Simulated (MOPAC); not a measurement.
# A MOPAC job on BP2H5F2 (SMILES [BH3-][P+](F)(F)P)

Aim: energy and gradient of BP2H5F2.

Program for the calculation: MOPAC 23.2.5.

3 further runs of the same task are left out: 3 set aside as unsound or not needed.

## Step 1: The system as given

BP2H5F2: 10 atoms, total charge 0, spin state singlet. SMILES: `[BH3-][P+](F)(F)P`. The shape is that of a GFN2-xTB optimisation. This is one conformer, not always the lowest.

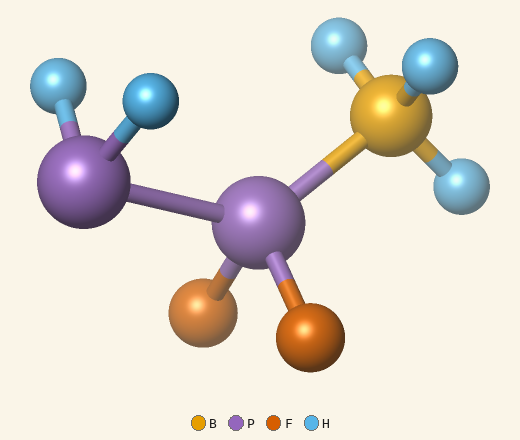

The structure, seen from a chosen angle (boron amber, phosphorus purple, fluorine orange, hydrogen blue).

## Step 2: The run

Contents of run.mop:

```
PM6-DH2X FREQ ITRY=83 EPS=24.9 1SCF PRECISE GRADIENTS DISP AUX(PRECISION=9) THREADS=1
BF2H5P2 charge 0

B     -1.168190 +1    -0.964000 +1     0.338390 +1
P      0.357930 +1    -0.127870 +1    -0.484740 +1
F      1.596410 +1    -1.143230 +1    -0.650530 +1
F      0.170340 +1     0.073990 +1    -2.072420 +1
P      1.465120 +1     1.710090 +1    -0.012860 +1
H     -2.020290 +1    -0.144270 +1     0.257150 +1
H     -1.342070 +1    -1.934890 +1    -0.313810 +1
H     -0.814250 +1    -1.163420 +1     1.451910 +1
H      0.250180 +1     2.378080 +1     0.160170 +1
H      1.504810 +1     1.315520 +1     1.326730 +1
```

Run with:

```console
$ mopac run.mop
```

run.out:

```text
MOPAC v23.2.5
PM6-DH2X CALCULATION RESULTS

 *  PM6-DH2X   - CORRECT DISPERSION, HALOGEN AND HYDROGEN BOND TERMS USING PM6-DH2X
 *  EPS=24.9   - USE COSMO IMPLICIT SOLVATION MODEL
 *  PRECISE    - TIGHTER CRITERIA TO BE USED
 *  1SCF       - DO 1 SCF AND THEN STOP
 *  THREADS=1  - MULTI-THREADING NOT USED
 *  ITRY=      - DO A MAXIMUM OF    83 ITERATIONS FOR SCF
 *  AUX        - OUTPUT AUXILIARY INFORMATION
 *  GRADIENTS  - ALL GRADIENTS TO BE PRINTED
 *  DISP       - PRINT DISPERSION AND HYDROGEN BOND ENERGIES

          UNRECOGNIZED KEY-WORDS: (FREQ)

          IF THESE ARE DEBUG KEYWORDS, ADD THE KEYWORD "DEBUG".
 *
 *  Errors detected in keywords.  Job stopped here to avoid wasting time.
 *

 *                                                                            *
 *     Error and normal termination messages reported in this calculation     *
 *                                                                            *
 * UNRECOGNIZED KEY-WORDS: (FREQ)                                             *
 * IF THESE ARE DEBUG KEYWORDS, ADD THE KEYWORD "DEBUG".                      *
 * JOB ENDED NORMALLY                                                         *
 *                                                                            *

 TOTAL JOB TIME:             0.00 SECONDS

 == MOPAC DONE ==
```

Run time: 0.02 s. Hardware: 1 thread of Arm Neoverse N1, shared host.

## Step 3: What went wrong

The program refused the input.

The log says `UNRECOGNIZED KEY-WORDS:`. The cause is that the input text is malformed or holds a word that the program doesn't know.
